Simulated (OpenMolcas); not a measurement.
# Excited-state calculation of BBr2F (part 1 of 4)

System: BBr2F.
Method: CASPT2/ANO-RCC-VDZ, DKH2 (OpenMolcas 26.06).

The geometry comes from this level: PBE0-D4/def2-TZVP.

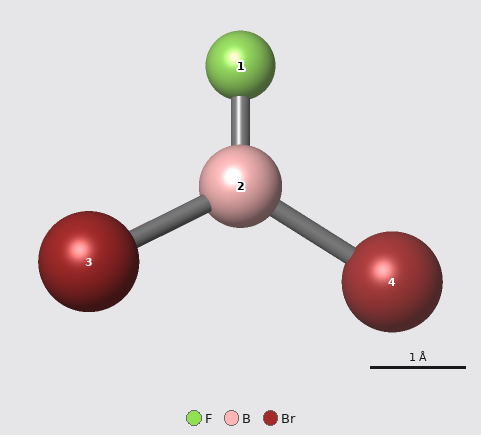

Fig. 1: The structure as given in the input (ball-and-stick view, seen at a tilt; atoms are numbered from 1 in the order of the input). Bond lengths as drawn: B–Br 1.90 Å and B–F 1.31 Å.

### Results in brief

| quantity | value |
| --- | --- |
| outcome | converged |
| total energy | −5333.177521 hartree |
| CASSCF energy | −5332.950362 hartree |
| basis functions | 62 |
| hardware | 1 thread of Arm Neoverse V2, 24 GiB of memory available, shared host |
| wall time | 9 s |
| peak memory | 0.42 GiB |

### The input
```
&GATEWAY
Coord=input.xyz
Basis=ANO-RCC-VDZ
Group=NoSym
&SEWARD
&RASSCF
FileOrb=$CurrDir/step2.RasOrb
Spin=1
Nactel=6 0 0
Inactive=39
Ras2=6
CIRoot=3 3 1
OrbListing=Nothing
&CASPT2
XMultistate=all
IPEA=0
Imaginary=0.3
```

### File input.xyz
```
4

F      1.316550     0.465960     0.364370
B      0.123960     0.043770     0.034160
Br    -0.483040    -1.629420     0.701450
Br    -0.957470     1.119690    -1.099980
```

Run as:
```bash
export MOLCAS_MEM=1860
pymolcas step11.input > step11.log
```

### What the program printed
```
--- Start Module: gateway ---

                                              &GATEWAY

                       available to each process: 1.9 GB of memory, 1 thread

++    Symmetry information:
      ---------------------

                    Character Table for C1

                             E
                    a        1  x, y, xy, Rz, z, xz, Ry, yz, Rx, I
--

++    Basis set information:
      ----------------------

      Basis set label: F.ANO-RCC...3S2P.

      Electronic valence basis set:
      ------------------
      Associated Effective Charge   9.000000 au
      Associated Actual Charge      9.000000 au
      Nuclear Model: Point charge

      Shell  nPrim  nBasis  Cartesian Spherical Contaminant
         s      14       3        X
         p       9       2        X

      Basis set label: B.ANO-RCC...3S2P.

      Electronic valence basis set:
      ------------------
      Associated Effective Charge   5.000000 au
      Associated Actual Charge      5.000000 au
      Nuclear Model: Point charge

      Shell  nPrim  nBasis  Cartesian Spherical Contaminant
         s      14       3        X
         p       9       2        X

      Basis set label: BR.ANO-RCC...5S4P1D.

      Electronic valence basis set:
      ------------------
      Associated Effective Charge  35.000000 au
      Associated Actual Charge     35.000000 au
      Nuclear Model: Point charge

      Shell  nPrim  nBasis  Cartesian Spherical Contaminant
         s      20       5        X
         p      17       4        X
         d      11       1                 X
--

++    Molecular structure info:
      -------------------------

                    ************************************************
                    **** Cartesian Coordinates / bohr, angstrom ****
                    ************************************************

     Center  Label                x              y              z                     x              y              z
        1      F1               2.487919       0.880537       0.688560              1.316550       0.465960       0.364370
        2      B2               0.234250       0.082713       0.064553              0.123960       0.043770       0.034160
        3      BR3             -0.912813      -3.079158       1.325548             -0.483040      -1.629420       0.701450
        4      BR4             -1.809356       2.115907      -2.078661             -0.957470       1.119690      -1.099980

                    ***************************************
                    *    InterNuclear Distances / bohr    *
                    ***************************************

               1 F1            2 B2            3 BR3           4 BR4
    1 F1       0.000000
    2 B2       2.470815        0.000000
    3 BR3      5.258319        3.592115        0.000000
    4 BR4      5.258348        3.592154        6.275439        0.000000

                    *******************************************
                    *    InterNuclear Distances / angstrom    *
                    *******************************************

               1 F1            2 B2            3 BR3           4 BR4
    1 F1       0.000000
    2 B2       1.307499        0.000000
    3 BR3      2.782582        1.900866        0.000000
    4 BR4      2.782598        1.900886        3.320819        0.000000
--

            Nuclear Potential Energy            430.66301632 au

--- Stop Module: gateway /rc=_RC_ALL_IS_WELL_ ---

--- Start Module: seward ---

                                              &SEWARD

                       available to each process: 1.9 GB of memory, 1 thread

               SEWARD will generate:
                  Multipole Moment integrals up to order  2
                  Kinetic Energy integrals
                  Nuclear Attraction integrals (point charge)
                  One-Electron Hamiltonian integrals
                  Velocity integrals
                  Relativistic Douglas-Kroll-Hess integrals:
                    - Parametrization         : EXP
                    - DKH order of Hamiltonian: 2
                    - DKH order of Properties : 0
                         - multipole moment operators
                         - electric potential operators
                         - contact operators
                  Orbital angular momentum around ( -0.8783  -0.3108  -0.2430 )
                  Velocity quadrupole around ( -0.8783  -0.3108  -0.2430 )
                  Atomic mean-field integrals
                  Two-Electron Repulsion integrals

                   Integrals are discarded if absolute value <: 1.00E-14
                   Integral cutoff threshold is set to       <: 1.00E-16

            Nuclear Potential Energy            430.66301632 au

      Basis set specifications :
      Symmetry species         a
      Basis functions           62

--- Stop Module: seward /rc=_RC_ALL_IS_WELL_ ---
--- Module seward spent 5 seconds ---

--- Start Module: rasscf ---

                                              &RASSCF

                       available to each process: 1.9 GB of memory, 1 thread

      Header of the ONEINT file:
      --------------------------

      OrdInt status: non-squared

      Cartesian coordinates in angstrom:
      -----------------------------------------------------
      No.  Label        X            Y            Z
      -----------------------------------------------------
       1   F1         1.31655000   0.46596000   0.36437000
       2   B2         0.12396000   0.04377000   0.03416000
       3   BR3       -0.48304000  -1.62942000   0.70145000
       4   BR4       -0.95747000   1.11969000  -1.09998000
      -----------------------------------------------------
      Nuclear repulsion energy =  430.66301632

++    Wave function specifications:
      -----------------------------

      Number of closed shell electrons          78
      Number of electrons in active shells       6
      Max number of holes in RAS1 space          0
      Max nr of electrons in RAS3 space          0
      Number of inactive orbitals               39
      Number of active orbitals                  6
      Number of secondary orbitals              17
      Spin quantum number                      0.0
      State symmetry                             1
--

++    Orbital specifications:
      -----------------------

      Symmetry species                           1
                                                 a
      Frozen orbitals                            0
      Inactive orbitals                         39
      Active orbitals                            6
      RAS1 orbitals                              0
      RAS2 orbitals                              6
      RAS3 orbitals                              0
      Secondary orbitals                        17
      Deleted orbitals                           0
      Number of basis functions                 62
--

++    CI expansion specifications:
      ----------------------------

      Number of CSFs                           175
      Number of spin combinations              210
      Number of determinants                   400
      Number of root(s) required                 3
      Root chosen for geometry opt.              3
      CI roots used                              1     2     3
      weights                                0.333 0.333 0.333
      highest root included in the CI            3
      max. size of the explicit Hamiltonian    175
--

++    Optimization specifications:
      ----------------------------

      RASSCF algorithm: Conventional
      Maximum number of macro iterations       200
      Maximum number of SX iterations          100
      Threshold for RASSCF energy            1.000E-08
      Threshold for max MO rotation          1.000E-01
      Threshold for max BLB element          1.000E-04
      Level shift parameter                  5.000E-01
      Make Quasi-Newton update
--

      The MO-coefficients are taken from the file:
      step2.RasOrb
      Title: RASSCF average (pseudo-natural) orbitals

      Total molecular charge    0.00

      ************************************************************************************************************************
      *                                            Wave function control section                                             *
      ************************************************************************************************************************

                                         RASSCF iterations: Energy and convergence statistics
                                         ----------------------------------------------------

          iter iter root      energy       change     param      element    value   shift minimum  type update hh:mm:ss
 Nr of preliminary CI iterations:   1
      Total energies have been shifted. Add                -5000.00 au
        1   1    4    0  -332.79309618    0.00E+00   5.27E-05   40  46 1 -8.08E-06   0.35   0.00    SX    NO    0:00:00
        2   1    4    0  -332.79309619   -2.17E-09   3.87E-05   43  47 1  5.55E-06   0.35   0.00    SX    NO    0:00:00
        3   1    4    0  -332.79309619   -8.65E-10  -3.53E-05   43  47 1  4.32E-06   0.35   0.00    SX    NO    0:00:00
        4   1    4    0  -332.79309619   -4.72E-10  -3.23E-05   43  47 1  3.41E-06   0.35   0.00    SX    NO    0:00:00
      Convergence after  4 iterations
        5   1    4    0  -332.79309619   -3.05E-10  -3.23E-05   43  47 1  2.72E-06   0.35   0.00    SX    NO    0:00:00

      ************************************************************************************************************************
                                                      Wave function printout:
                       occupation of active orbitals, and spin coupling of open shells (u,d: Spin up or down)
      ************************************************************************************************************************

      Note: transformation to natural orbitals
      has been made, which may change the order of the CSFs.

      printout of CI-coefficients larger than  0.05 for root  1
      energy=   -5332.950362
      conf/sym  111111     Coeff  Weight
             1  222000  -0.95948 0.92060
             2  22ud00   0.23967 0.05744
             6  2u20d0  -0.10059 0.01012
            46  022002   0.08070 0.00651

      printout of CI-coefficients larger than  0.05 for root  2
      energy=   -5332.729715
      conf/sym  111111     Coeff  Weight
             5  2u2d00   0.99279 0.98564
            30  202ud0  -0.07684 0.00590
           118  0u2d02  -0.08314 0.00691

      printout of CI-coefficients larger than  0.05 for root  3
      energy=   -5332.699211
      conf/sym  111111     Coeff  Weight
             1  222000  -0.21912 0.04801
             2  22ud00  -0.94785 0.89843
             6  2u20d0  -0.19509 0.03806
            47  2uudd0   0.05538 0.00307
            94  02ud02   0.07911 0.00626

      Natural orbitals and occupation numbers for root  1
      sym 1:   1.985301   1.991259   1.991015   0.008825   0.008997   0.014603

      Natural orbitals and occupation numbers for root  2
      sym 1:   1.984819   1.000375   1.999511   0.999704   0.000492   0.015100

      Natural orbitals and occupation numbers for root  3
      sym 1:   1.984881   1.954587   1.318720   0.681353   0.045639   0.014820

      ************************************************************************************************************************
      *                                                    Final results                                                     *
      ************************************************************************************************************************

++    Final optimization conditions:
      ------------------------------

      Average CI energy                           -5332.79309619
      RASSCF energy for state  3                  -5332.69921131
      Super-CI energy                                -0.00000000
      RASSCF energy change                           -0.00000000
      Max change in MO coefficients              -2.565E-05
      Max non-diagonal density matrix element    -3.231E-05
      Maximum BLB matrix element                  2.718E-06
      (orbital pair  43,  47 in symmetry   1)
      Norm of electronic gradient            7.387E-02
--

      Final state energy(ies):
      ------------------------

::    RASSCF root number  1 Total energy:  -5332.95036238
::    RASSCF root number  2 Total energy:  -5332.72971487
::    RASSCF root number  3 Total energy:  -5332.69921131
      Von Neumann Entropy (Root   1) =  0.14474

      Mulliken population analysis for root number:  1
      -----------------------------------------------

++    Molecular charges:
      ------------------

      Mulliken charges per centre
      ---------------------------

                F1      B2      BR3     BR4
      Total    9.3518  4.4480 35.0728 35.1275

      N-E     -0.3518  0.5520 -0.0728 -0.1275

      Total electronic charge=   84.000000

      Total            charge=   -0.000000
--

      Expectation values of various properties for root number:  1
      -----------------------------------------------------------

++    Molecular properties:
      ---------------------

      Charge (e):
                      =   -0.0000
      Dipole Moment (debye):
      Origin of the operator (angstrom)=   -0.4648   -0.1645   -0.1286
                   X=  1.4184E-01               Y= -4.4325E-01               Z=  3.1901E-01           Total=  5.6423E-01
      Quadrupole Moment (debye*angstrom):
      Origin of the operator (angstrom)=   -0.4648   -0.1645   -0.1286
                  XX= -5.1512E+01              XY= -8.4059E-01              XZ= -2.0009E+00              YY= -5.0447E+01
                  YZ=  1.9518E+00              ZZ= -4.8412E+01
      In traceless form (debye*angstrom)
                  XX= -2.0819E+00              XY= -1.2609E+00              XZ= -3.0014E+00              YY= -4.8536E-01
                  YZ=  2.9277E+00              ZZ=  2.5673E+00
--

      LoProp population analysis for root number:  1
      -----------------------------------------------

++    LoProp analysis:
      ----------------

++    Static properties:
      ------------------

      LoProp Charges per center

                   F1       B2       BR3      BR4
      Nuclear      9.0000   5.0000  35.0000  35.0000
      Electronic  -9.2843  -4.5696 -35.0449 -35.1011

      Total       -0.2843   0.4304  -0.0449  -0.1011
--

      Natural Bond Order analysis for root number:  1
```
